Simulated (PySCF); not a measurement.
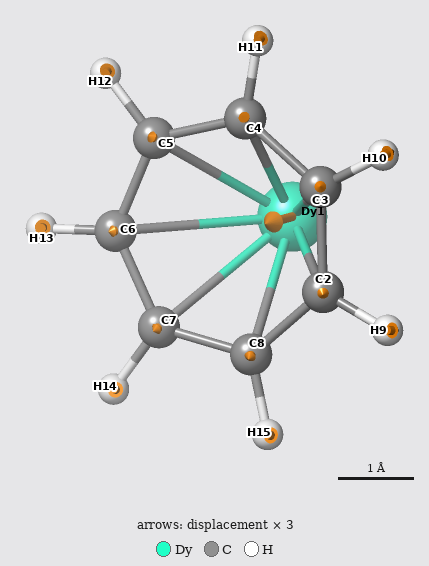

A relaxation of C7H7Dy. The starting structure is drawn; orange arrows show the displacements, 3 times their true length. The two geometries are superimposed by the best rigid fit.

A ball-and-stick model, seen at a tilt.

The calculation used RKS PBE0, Dy lcecp-1-SVP with ECP55, C def2-SVP, H def2-SVP; non-relativistic Hamiltonian with scalar-relativistic core potentials; density fitting (PySCF 2.14.0).

Input file:
```
mol = gto.M(atom='''
Dy     0.00000    -0.00000    -0.70976
C      1.63000    -0.00002     1.27394
C      1.01630     1.27437     1.27394
C     -0.36269     1.58913     1.27394
C     -1.46857     0.70725     1.27394
C     -1.46859    -0.70721     1.27394
C     -0.36273    -1.58913     1.27394
C      1.01627    -1.27440     1.27394
H      2.72000    -0.00003     1.32394
H      1.69592     2.12656     1.32394
H     -0.60523     2.65181     1.32394
H     -2.45062     1.18019     1.32394
H     -2.45065    -1.18014     1.32394
H     -0.60529    -2.65180     1.32394
H      1.69587    -2.12660     1.32394''',
    basis={'Dy': 'lcecp-1-SVP', 'C': 'def2-SVP', 'H': 'def2-SVP'},
    ecp={'Dy': 'lcecp-1-SVP'},
    charge=0, spin=0)
mf = dft.RKS(mol, xc='PBE0')
mf.grids.atom_grid = (50, 194)  # f atoms: at least (60, 302), unpruned
mf = mf.density_fit()  # Dy AutoAux, C def2-universal-JKFIT, H def2-universal-JKFIT
mf.conv_tol = 1e-08; mf.max_cycle = 55
mf.kernel(dm0)
# quasi-Newton relaxation in Cartesian coordinates to a largest gradient under 0.00045 Eh/bohr, steps kept in the point group
```

Command:
```bash
OMP_NUM_THREADS=4 python run.py
```

Which element moves most?

Dysprosium: up to 0.26 Å, against 0.08 Å for hydrogen.

What did the optimiser do to the structure, and how much energy did it gain?

Dy1 moves most after the best rigid fit: 0.26 Å. Largest moves by element: Dy 0.26 Å, H 0.08 Å, C 0.04 Å. Some distances before and after: Dy1–C2 2.567 → 2.408 Å, C2–C3 1.414 → 1.431 Å. The energy falls by 52.8 kJ/mol in 6 geometry steps. The largest force component goes from 3.7 to 0.0098 eV/Å.

Timing: a run of the PySCF calculation behind this (15 atoms in its input) took 60 s (wall time) on 4 threads of Arm Neoverse V2. The host was shared with other jobs.
